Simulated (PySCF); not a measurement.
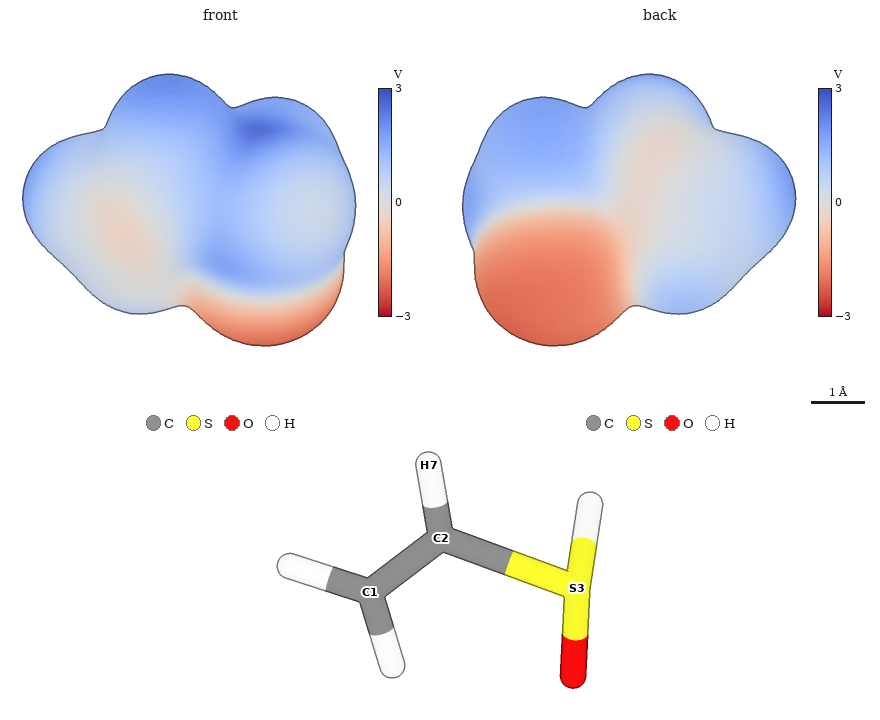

Figure 1: C₂H₄OS (SMILES C=C[SH]=O). The molecular electrostatic potential painted on the density surface at 0.004 e/bohr³, seen from the front and from behind; red is negative and blue positive. The bare structure is drawn below in the same view.

Geometry: GFN2-xTB, coordinate held.

Method: PBE0/pcSseg-2, SCF density, gas phase, non-relativistic (PySCF).

```tsv
atom	x (Å)	y (Å)	z (Å)
C	-1.1476	-0.0924	0.0086
C	-0.0732	0.5764	0.3541
S	1.5649	-0.2805	0.3525
O	1.2251	-1.5510	-0.2971
H	-1.0543	-1.1345	-0.2576
H	-2.1257	0.3527	-0.0502
H	-0.0376	1.6105	0.6527
H	1.6940	0.5192	-0.8039
```

> Describe the electrostatic potential map.

The most negative region (about −2.1 V) lies over O4, the most positive (about +2.4 V) over S3. O4 is a likely acceptor of a hydrogen bond.

Time and hardware: the PBE0/pcSseg-2 NMR shielding run behind this (8 atoms in its input) took 8.4 s (wall time) on one thread of AMD EPYC 9R45, with a peak memory of 0.7 GiB. The host was shared, so the time is rough.
